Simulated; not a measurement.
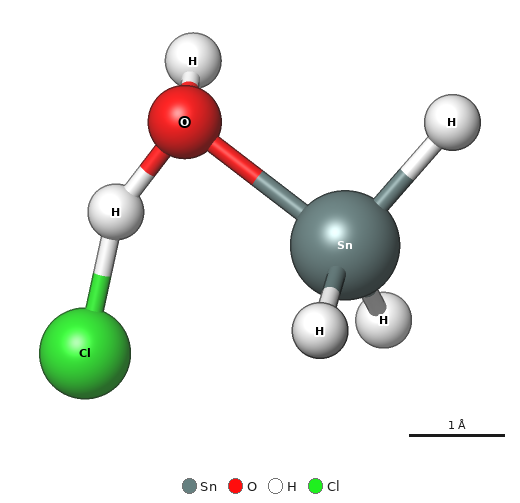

**Figure 1.** The input geometry (ball-and-stick view, seen at a tilt). Sticks mark near contacts.

Molecular dynamics of SnH$_{5}$ClO (part 1 of 4)

SnH$_{5}$ClO, computed with RKS PBE/def2-SVP.

It belongs to a series of runs on one base structure; here: dynamics from the highest image of the converged band.

**Input**
```yaml
crystal:
  periodic: [false, false, false]
  atoms:
    - { symbol: Sn, position_ang: [0.007265, -0.050758, -0.108252] }
    - { symbol: O, position_ang: [0.133122, -0.082121, 2.026328] }
    - { symbol: H, position_ang: [-0.737983, -0.156071, 2.466731] }
    - { symbol: H, position_ang: [1.588581, 0.279575, -0.667894] }
    - { symbol: H, position_ang: [-0.974781, 1.385843, -0.163843] }
    - { symbol: H, position_ang: [-0.889406, -1.372344, -0.736403] }
    - { symbol: Cl, position_ang: [1.398673, -2.376518, 1.321972] }
    - { symbol: H, position_ang: [0.71563, -1.172105, 2.00526] }
basis:
  gaussian: { orbitals: def2-SVP }
hamiltonian:
  xc: pbe
md:
  timestep: 0.5
  n_steps: 200
  ensemble: nve
  temperature: 300.0
  initial_velocities: maxwell_boltzmann
  seed: 6327
```

Launch command:
```bash
dft run input.yaml --threads 1 --pin off --max-ram 2048MiB --backend cpu --events-out ev --progress --plain --runs-dir out
```

**What the program printed**
```
Engine: dft, x86_64-unknown-linux-gnu
Functional definition: PBE
  parameter kappa = 0.804
  parameter beta = 0.06672455060314922
  exchange = pbe_x(kappa = kappa, mu = beta*pi^2/3)
  correlation = pbe_c(beta = beta)
919 factors; their error is unknown
mean field evaluation 1: about -20464.2138 eV, gradient 5.1e1 eV
mean field evaluation 2: about -20434.2334 eV, gradient 1.3e2 eV
mean field evaluation 4: about -20468.8854 eV, gradient 7.7e0 eV
mean field evaluation 8: about -20469.0492 eV, gradient 2.6e-1 eV
mean field evaluation 16: about -20469.0254 eV, gradient 5.8e-5 eV
mean field -20469.02537075 eV, -752.2228079713 hartree, gradient 5.8e-5 eV, S^2 0.000000; 0 other end points of the search recorded, 0 dependent functions left out
the calculation of the forces begins
reference -20469.02540880 eV, -752.2228093698 hartree; 26, 26 occupied and 57, 57 virtual orbitals, 919 factors
md step     0: t =     0.00 fs  T =   300.0 K  F+E_penalty+E_count = -20469.02537075 eV  E_kin = 0.232668 eV  conserved = -20468.79270275 eV  (25 SCF iters)
these checks for a lower state are left out or cut short: starts, cluster_reference, orbital_swaps, neighbouring_geometries, increment
919 factors; their error is unknown
mean field -20469.02231503 eV, -752.2226956755 hartree, gradient 1.4e-5 eV, S^2 0.000000; 0 other end points of the search recorded, 0 dependent functions left out
the calculation of the forces begins
reference -20469.02235309 eV, -752.2226970743 hartree; 26, 26 occupied and 57, 57 virtual orbitals, 919 factors
md step     1: t =     0.50 fs  T =   296.1 K  F+E_penalty+E_count = -20469.02231503 eV  E_kin = 0.229654 eV  conserved = -20468.79266094 eV  (26 SCF iters)
[... from here on the SCF iterations and repeated set-up lines of each step are left out, up to the last step ...]
md step     2: t =     1.00 fs  T =   285.0 K  F+E_penalty+E_count = -20469.01364740 eV  E_kin = 0.221063 eV  conserved = -20468.79258404 eV  (26 SCF iters)
md step     3: t =     1.50 fs  T =   268.2 K  F+E_penalty+E_count = -20469.00051826 eV  E_kin = 0.208034 eV  conserved = -20468.79248443 eV  (26 SCF iters)
md step     4: t =     2.00 fs  T =   247.7 K  F+E_penalty+E_count = -20468.98445628 eV  E_kin = 0.192081 eV  conserved = -20468.79237481 eV  (26 SCF iters)
md step     5: t =     2.50 fs  T =   225.5 K  F+E_penalty+E_count = -20468.96716739 eV  E_kin = 0.174900 eV  conserved = -20468.79226696 eV  (26 SCF iters)
md step     6: t =     3.00 fs  T =   203.9 K  F+E_penalty+E_count = -20468.95034600 eV  E_kin = 0.158175 eV  conserved = -20468.79217087 eV  (26 SCF iters)
md step     7: t =     3.50 fs  T =   184.9 K  F+E_penalty+E_count = -20468.93551170 eV  E_kin = 0.143417 eV  conserved = -20468.79209478 eV  (26 SCF iters)
md step     8: t =     4.00 fs  T =   170.0 K  F+E_penalty+E_count = -20468.92387674 eV  E_kin = 0.131833 eV  conserved = -20468.79204409 eV  (26 SCF iters)
md step     9: t =     4.50 fs  T =   160.2 K  F+E_penalty+E_count = -20468.91625175 eV  E_kin = 0.124230 eV  conserved = -20468.79202223 eV  (26 SCF iters)
md step    10: t =     5.00 fs  T =   156.0 K  F+E_penalty+E_count = -20468.91298971 eV  E_kin = 0.120960 eV  conserved = -20468.79202991 eV  (27 SCF iters)
md step    11: t =     5.50 fs  T =   157.2 K  F+E_penalty+E_count = -20468.91397278 eV  E_kin = 0.121907 eV  conserved = -20468.79206537 eV  (27 SCF iters)
md step    12: t =     6.00 fs  T =   163.1 K  F+E_penalty+E_count = -20468.91864000 eV  E_kin = 0.126515 eV  conserved = -20468.79212453 eV  (27 SCF iters)
md step    13: t =     6.50 fs  T =   172.6 K  F+E_penalty+E_count = -20468.92605228 eV  E_kin = 0.133851 eV  conserved = -20468.79220129 eV  (27 SCF iters)
md step    14: t =     7.00 fs  T =   184.0 K  F+E_penalty+E_count = -20468.93498923 eV  E_kin = 0.142700 eV  conserved = -20468.79228892 eV  (27 SCF iters)
md step    15: t =     7.50 fs  T =   195.6 K  F+E_penalty+E_count = -20468.94406649 eV  E_kin = 0.151687 eV  conserved = -20468.79237908 eV  (26 SCF iters)
md step    16: t =     8.00 fs  T =   205.5 K  F+E_penalty+E_count = -20468.95187103 eV  E_kin = 0.159408 eV  conserved = -20468.79246299 eV  (26 SCF iters)
md step    17: t =     8.50 fs  T =   212.2 K  F+E_penalty+E_count = -20468.95710504 eV  E_kin = 0.164574 eV  conserved = -20468.79253151 eV  (26 SCF iters)
md step    18: t =     9.00 fs  T =   214.2 K  F+E_penalty+E_count = -20468.95873411 eV  E_kin = 0.166159 eV  conserved = -20468.79257561 eV  (26 SCF iters)
md step    19: t =     9.50 fs  T =   210.9 K  F+E_penalty+E_count = -20468.95613146 eV  E_kin = 0.163545 eV  conserved = -20468.79258687 eV  (25 SCF iters)
md step    20: t =    10.00 fs  T =   202.0 K  F+E_penalty+E_count = -20468.94920586 eV  E_kin = 0.156647 eV  conserved = -20468.79255910 eV  (26 SCF iters)
md step    21: t =    10.50 fs  T =   188.3 K  F+E_penalty+E_count = -20468.93849124 eV  E_kin = 0.146001 eV  conserved = -20468.79249026 eV  (26 SCF iters)
md step    22: t =    11.00 fs  T =   171.2 K  F+E_penalty+E_count = -20468.92516729 eV  E_kin = 0.132783 eV  conserved = -20468.79238454 eV  (26 SCF iters)
md step    23: t =    11.50 fs  T =   153.1 K  F+E_penalty+E_count = -20468.91097831 eV  E_kin = 0.118724 eV  conserved = -20468.79225468 eV  (26 SCF iters)
md step    24: t =    12.00 fs  T =   136.6 K  F+E_penalty+E_count = -20468.89802501 eV  E_kin = 0.105904 eV  conserved = -20468.79212143 eV  (26 SCF iters)
md step    25: t =    12.50 fs  T =   124.3 K  F+E_penalty+E_count = -20468.88843614 eV  E_kin = 0.096426 eV  conserved = -20468.79201062 eV  (27 SCF iters)
md step    26: t =    13.00 fs  T =   118.7 K  F+E_penalty+E_count = -20468.88396951 eV  E_kin = 0.092023 eV  conserved = -20468.79194622 eV  (27 SCF iters)
md step    27: t =    13.50 fs  T =   120.8 K  F+E_penalty+E_count = -20468.88563816 eV  E_kin = 0.093694 eV  conserved = -20468.79194446 eV  (27 SCF iters)
md step    28: t =    14.00 fs  T =   130.8 K  F+E_penalty+E_count = -20468.89346578 eV  E_kin = 0.101458 eV  conserved = -20468.79200766 eV  (27 SCF iters)
md step    29: t =    14.50 fs  T =   147.4 K  F+E_penalty+E_count = -20468.90645298 eV  E_kin = 0.114330 eV  conserved = -20468.79212297 eV  (26 SCF iters)
md step    30: t =    15.00 fs  T =   168.3 K  F+E_penalty+E_count = -20468.92277034 eV  E_kin = 0.130503 eV  conserved = -20468.79226738 eV  (26 SCF iters)
md step    31: t =    15.50 fs  T =   190.4 K  F+E_penalty+E_count = -20468.94011755 eV  E_kin = 0.147704 eV  conserved = -20468.79241321 eV  (26 SCF iters)
md step    32: t =    16.00 fs  T =   211.0 K  F+E_penalty+E_count = -20468.95615090 eV  E_kin = 0.163615 eV  conserved = -20468.79253573 eV  (26 SCF iters)
md step    33: t =    16.50 fs  T =   227.3 K  F+E_penalty+E_count = -20468.96887112 eV  E_kin = 0.176253 eV  conserved = -20468.79261781 eV  (26 SCF iters)
md step    34: t =    17.00 fs  T =   237.6 K  F+E_penalty+E_count = -20468.97689924 eV  E_kin = 0.184247 eV  conserved = -20468.79265175 eV  (26 SCF iters)
md step    35: t =    17.50 fs  T =   241.1 K  F+E_penalty+E_count = -20468.97961050 eV  E_kin = 0.186973 eV  conserved = -20468.79263800 eV  (26 SCF iters)
md step    36: t =    18.00 fs  T =   238.0 K  F+E_penalty+E_count = -20468.97713681 eV  E_kin = 0.184553 eV  conserved = -20468.79258356 eV  (26 SCF iters)
md step    37: t =    18.50 fs  T =   229.2 K  F+E_penalty+E_count = -20468.97026556 eV  E_kin = 0.177766 eV  conserved = -20468.79249945 eV  (26 SCF iters)
md step    38: t =    19.00 fs  T =   216.5 K  F+E_penalty+E_count = -20468.96027152 eV  E_kin = 0.167873 eV  conserved = -20468.79239841 eV  (26 SCF iters)
md step    39: t =    19.50 fs  T =   201.7 K  F+E_penalty+E_count = -20468.94871642 eV  E_kin = 0.156423 eV  conserved = -20468.79229359 eV  (26 SCF iters)
md step    40: t =    20.00 fs  T =   187.0 K  F+E_penalty+E_count = -20468.93724218 eV  E_kin = 0.145046 eV  conserved = -20468.79219616 eV  (26 SCF iters)
md step    41: t =    20.50 fs  T =   174.4 K  F+E_penalty+E_count = -20468.92738373 eV  E_kin = 0.135268 eV  conserved = -20468.79211609 eV  (26 SCF iters)
md step    42: t =    21.00 fs  T =   165.5 K  F+E_penalty+E_count = -20468.92041131 eV  E_kin = 0.128351 eV  conserved = -20468.79206056 eV  (27 SCF iters)
md step    43: t =    21.50 fs  T =   161.4 K  F+E_penalty+E_count = -20468.91721533 eV  E_kin = 0.125182 eV  conserved = -20468.79203339 eV  (27 SCF iters)
md step    44: t =    22.00 fs  T =   162.7 K  F+E_penalty+E_count = -20468.91823864 eV  E_kin = 0.126203 eV  conserved = -20468.79203570 eV  (27 SCF iters)
md step    45: t =    22.50 fs  T =   169.4 K  F+E_penalty+E_count = -20468.92345424 eV  E_kin = 0.131388 eV  conserved = -20468.79206630 eV  (27 SCF iters)
md step    46: t =    23.00 fs  T =   180.9 K  F+E_penalty+E_count = -20468.93238493 eV  E_kin = 0.140263 eV  conserved = -20468.79212160 eV  (26 SCF iters)
md step    47: t =    23.50 fs  T =   195.9 K  F+E_penalty+E_count = -20468.94415931 eV  E_kin = 0.151963 eV  conserved = -20468.79219604 eV  (26 SCF iters)
md step    48: t =    24.00 fs  T =   213.2 K  F+E_penalty+E_count = -20468.95759734 eV  E_kin = 0.165314 eV  conserved = -20468.79228358 eV  (26 SCF iters)
md step    49: t =    24.50 fs  T =   230.7 K  F+E_penalty+E_count = -20468.97131520 eV  E_kin = 0.178939 eV  conserved = -20468.79237651 eV  (26 SCF iters)
md step    50: t =    25.00 fs  T =   246.8 K  F+E_penalty+E_count = -20468.98384924 eV  E_kin = 0.191383 eV  conserved = -20468.79246655 eV  (26 SCF iters)
md step    51: t =    25.50 fs  T =   259.5 K  F+E_penalty+E_count = -20468.99379239 eV  E_kin = 0.201247 eV  conserved = -20468.79254504 eV  (26 SCF iters)
md step    52: t =    26.00 fs  T =   267.3 K  F+E_penalty+E_count = -20468.99993940 eV  E_kin = 0.207337 eV  conserved = -20468.79260220 eV  (26 SCF iters)
md step    53: t =    26.50 fs  T =   269.2 K  F+E_penalty+E_count = -20469.00143834 eV  E_kin = 0.208809 eV  conserved = -20468.79262928 eV  (26 SCF iters)
md step    54: t =    27.00 fs  T =   264.7 K  F+E_penalty+E_count = -20468.99793031 eV  E_kin = 0.205312 eV  conserved = -20468.79261881 eV  (26 SCF iters)
md step    55: t =    27.50 fs  T =   254.1 K  F+E_penalty+E_count = -20468.98966064 eV  E_kin = 0.197094 eV  conserved = -20468.79256705 eV  (26 SCF iters)
md step    56: t =    28.00 fs  T =   238.6 K  F+E_penalty+E_count = -20468.97752992 eV  E_kin = 0.185054 eV  conserved = -20468.79247586 eV  (26 SCF iters)
md step    57: t =    28.50 fs  T =   220.1 K  F+E_penalty+E_count = -20468.96305460 eV  E_kin = 0.170700 eV  conserved = -20468.79235420 eV  (26 SCF iters)
md step    58: t =    29.00 fs  T =   201.1 K  F+E_penalty+E_count = -20468.94821372 eV  E_kin = 0.155995 eV  conserved = -20468.79221894 eV  (26 SCF iters)
md step    59: t =    29.50 fs  T =   184.5 K  F+E_penalty+E_count = -20468.93517816 eV  E_kin = 0.143085 eV  conserved = -20468.79209283 eV  (26 SCF iters)
md step    60: t =    30.00 fs  T =   172.7 K  F+E_penalty+E_count = -20468.92595453 eV  E_kin = 0.133955 eV  conserved = -20468.79199986 eV  (27 SCF iters)
md step    61: t =    30.50 fs  T =   167.7 K  F+E_penalty+E_count = -20468.92201383 eV  E_kin = 0.130054 eV  conserved = -20468.79195953 eV  (27 SCF iters)
md step    62: t =    31.00 fs  T =   170.2 K  F+E_penalty+E_count = -20468.92399483 eV  E_kin = 0.132015 eV  conserved = -20468.79198008 eV  (27 SCF iters)
md step    63: t =    31.50 fs  T =   179.9 K  F+E_penalty+E_count = -20468.93157074 eV  E_kin = 0.139513 eV  conserved = -20468.79205791 eV  (26 SCF iters)
md step    64: t =    32.00 fs  T =   195.1 K  F+E_penalty+E_count = -20468.94351259 eV  E_kin = 0.151336 eV  conserved = -20468.79217684 eV  (26 SCF iters)
md step    65: t =    32.50 fs  T =   213.6 K  F+E_penalty+E_count = -20468.95793691 eV  E_kin = 0.165623 eV  conserved = -20468.79231351 eV  (26 SCF iters)
md step    66: t =    33.00 fs  T =   232.4 K  F+E_penalty+E_count = -20468.97266382 eV  E_kin = 0.180220 eV  conserved = -20468.79244377 eV  (26 SCF iters)
md step    67: t =    33.50 fs  T =   248.9 K  F+E_penalty+E_count = -20468.98559318 eV  E_kin = 0.193045 eV  conserved = -20468.79254775 eV  (26 SCF iters)
md step    68: t =    34.00 fs  T =   261.0 K  F+E_penalty+E_count = -20468.99502046 eV  E_kin = 0.202408 eV  conserved = -20468.79261281 eV  (26 SCF iters)
md step    69: t =    34.50 fs  T =   267.2 K  F+E_penalty+E_count = -20468.99984585 eV  E_kin = 0.207212 eV  conserved = -20468.79263353 eV  (26 SCF iters)
md step    70: t =    35.00 fs  T =   267.0 K  F+E_penalty+E_count = -20468.99966744 eV  E_kin = 0.207056 eV  conserved = -20468.79261122 eV  (26 SCF iters)
md step    71: t =    35.50 fs  T =   260.7 K  F+E_penalty+E_count = -20468.99476962 eV  E_kin = 0.202218 eV  conserved = -20468.79255209 eV  (26 SCF iters)
md step    72: t =    36.00 fs  T =   249.6 K  F+E_penalty+E_count = -20468.98603076 eV  E_kin = 0.193565 eV  conserved = -20468.79246582 eV  (26 SCF iters)
md step    73: t =    36.50 fs  T =   235.2 K  F+E_penalty+E_count = -20468.97477362 eV  E_kin = 0.182410 eV  conserved = -20468.79236411 eV  (25 SCF iters)
md step    74: t =    37.00 fs  T =   219.6 K  F+E_penalty+E_count = -20468.96258057 eV  E_kin = 0.170321 eV  conserved = -20468.79225916 eV  (26 SCF iters)
md step    75: t =    37.50 fs  T =   204.9 K  F+E_penalty+E_count = -20468.95109642 eV  E_kin = 0.158933 eV  conserved = -20468.79216317 eV  (26 SCF iters)
md step    76: t =    38.00 fs  T =   193.1 K  F+E_penalty+E_count = -20468.94183653 eV  E_kin = 0.149751 eV  conserved = -20468.79208575 eV  (26 SCF iters)
md step    77: t =    38.50 fs  T =   185.7 K  F+E_penalty+E_count = -20468.93602600 eV  E_kin = 0.143992 eV  conserved = -20468.79203448 eV  (26 SCF iters)
md step    78: t =    39.00 fs  T =   183.7 K  F+E_penalty+E_count = -20468.93448056 eV  E_kin = 0.142468 eV  conserved = -20468.79201299 eV  (26 SCF iters)
md step    79: t =    39.50 fs  T =   187.6 K  F+E_penalty+E_count = -20468.93754418 eV  E_kin = 0.145522 eV  conserved = -20468.79202177 eV  (27 SCF iters)
md step    80: t =    40.00 fs  T =   197.3 K  F+E_penalty+E_count = -20468.94507970 eV  E_kin = 0.153021 eV  conserved = -20468.79205854 eV  (26 SCF iters)
md step    81: t =    40.50 fs  T =   212.0 K  F+E_penalty+E_count = -20468.95650530 eV  E_kin = 0.164386 eV  conserved = -20468.79211880 eV  (26 SCF iters)
md step    82: t =    41.00 fs  T =   230.4 K  F+E_penalty+E_count = -20468.97086457 eV  E_kin = 0.178668 eV  conserved = -20468.79219696 eV  (26 SCF iters)
md step    83: t =    41.50 fs  T =   251.0 K  F+E_penalty+E_count = -20468.98691624 eV  E_kin = 0.194630 eV  conserved = -20468.79228646 eV  (26 SCF iters)
md step    84: t =    42.00 fs  T =   271.9 K  F+E_penalty+E_count = -20469.00323768 eV  E_kin = 0.210857 eV  conserved = -20468.79238112 eV  (26 SCF iters)
md step    85: t =    42.50 fs  T =   291.2 K  F+E_penalty+E_count = -20469.01833555 eV  E_kin = 0.225862 eV  conserved = -20468.79247323 eV  (26 SCF iters)
md step    86: t =    43.00 fs  T =   307.2 K  F+E_penalty+E_count = -20469.03077115 eV  E_kin = 0.238217 eV  conserved = -20468.79255428 eV  (26 SCF iters)
md step    87: t =    43.50 fs  T =   318.1 K  F+E_penalty+E_count = -20469.03929957 eV  E_kin = 0.246685 eV  conserved = -20468.79261450 eV  (26 SCF iters)
md step    88: t =    44.00 fs  T =   322.8 K  F+E_penalty+E_count = -20469.04302291 eV  E_kin = 0.250379 eV  conserved = -20468.79264427 eV  (26 SCF iters)
md step    89: t =    44.50 fs  T =   320.9 K  F+E_penalty+E_count = -20469.04154244 eV  E_kin = 0.248907 eV  conserved = -20468.79263507 eV  (26 SCF iters)
md step    90: t =    45.00 fs  T =   312.7 K  F+E_penalty+E_count = -20469.03508601 eV  E_kin = 0.242504 eV  conserved = -20468.79258216 eV  (26 SCF iters)
md step    91: t =    45.50 fs  T =   299.2 K  F+E_penalty+E_count = -20469.02457237 eV  E_kin = 0.232085 eV  conserved = -20468.79248735 eV  (26 SCF iters)
md step    92: t =    46.00 fs  T =   282.6 K  F+E_penalty+E_count = -20469.01157187 eV  E_kin = 0.219211 eV  conserved = -20468.79236073 eV  (26 SCF iters)
md step    93: t =    46.50 fs  T =   265.5 K  F+E_penalty+E_count = -20468.99813610 eV  E_kin = 0.205915 eV  conserved = -20468.79222125 eV  (26 SCF iters)
md step    94: t =    47.00 fs  T =   250.7 K  F+E_penalty+E_count = -20468.98649622 eV  E_kin = 0.194402 eV  conserved = -20468.79209411 eV  (26 SCF iters)
md step    95: t =    47.50 fs  T =   240.7 K  F+E_penalty+E_count = -20468.97867208 eV  E_kin = 0.186668 eV  conserved = -20468.79200443 eV  (27 SCF iters)
md step    96: t =    48.00 fs  T =   237.4 K  F+E_penalty+E_count = -20468.97607936 eV  E_kin = 0.184107 eV  conserved = -20468.79197199 eV  (26 SCF iters)
md step    97: t =    48.50 fs  T =   241.4 K  F+E_penalty+E_count = -20468.97923192 eV  E_kin = 0.187228 eV  conserved = -20468.79200368 eV  (26 SCF iters)
md step    98: t =    49.00 fs  T =   252.1 K  F+E_penalty+E_count = -20468.98763114 eV  E_kin = 0.195538 eV  conserved = -20468.79209298 eV  (26 SCF iters)
md step    99: t =    49.50 fs  T =   267.7 K  F+E_penalty+E_count = -20468.99986920 eV  E_kin = 0.207648 eV  conserved = -20468.79222119 eV  (26 SCF iters)
md step   100: t =    50.00 fs  T =   285.7 K  F+E_penalty+E_count = -20469.01391659 eV  E_kin = 0.221553 eV  conserved = -20468.79236324 eV  (25 SCF iters)
md step   101: t =    50.50 fs  T =   303.0 K  F+E_penalty+E_count = -20469.02750882 eV  E_kin = 0.235014 eV  conserved = -20468.79249446 eV  (26 SCF iters)
md step   102: t =    51.00 fs  T =   317.1 K  F+E_penalty+E_count = -20469.03853294 eV  E_kin = 0.245938 eV  conserved = -20468.79259525 eV  (26 SCF iters)
md step   103: t =    51.50 fs  T =   325.8 K  F+E_penalty+E_count = -20469.04533653 eV  E_kin = 0.252682 eV  conserved = -20468.79265424 eV  (26 SCF iters)
md step   104: t =    52.00 fs  T =   327.8 K  F+E_penalty+E_count = -20469.04691746 eV  E_kin = 0.254250 eV  conserved = -20468.79266749 eV  (26 SCF iters)
md step   105: t =    52.50 fs  T =   322.8 K  F+E_penalty+E_count = -20469.04299466 eV  E_kin = 0.250357 eV  conserved = -20468.79263760 eV  (26 SCF iters)
md step   106: t =    53.00 fs  T =   311.3 K  F+E_penalty+E_count = -20469.03397814 eV  E_kin = 0.241407 eV  conserved = -20468.79257130 eV  (26 SCF iters)
md step   107: t =    53.50 fs  T =   294.5 K  F+E_penalty+E_count = -20469.02086720 eV  E_kin = 0.228389 eV  conserved = -20468.79247819 eV  (26 SCF iters)
md step   108: t =    54.00 fs  T =   274.3 K  F+E_penalty+E_count = -20469.00509979 eV  E_kin = 0.212730 eV  conserved = -20468.79236976 eV  (26 SCF iters)
md step   109: t =    54.50 fs  T =   252.9 K  F+E_penalty+E_count = -20468.98837080 eV  E_kin = 0.196113 eV  conserved = -20468.79225823 eV  (26 SCF iters)
md step   110: t =    55.00 fs  T =   232.5 K  F+E_penalty+E_count = -20468.97243557 eV  E_kin = 0.180280 eV  conserved = -20468.79215558 eV  (26 SCF iters)
```

The PBE/def2-SVP dynamics run behind this (8 atoms in its input) took 5.7 min on one thread of AMD EPYC 7B13 (Zen 3), with a peak memory of 0.14 GiB. The host was shared, so the time is rough. The program was a development build.
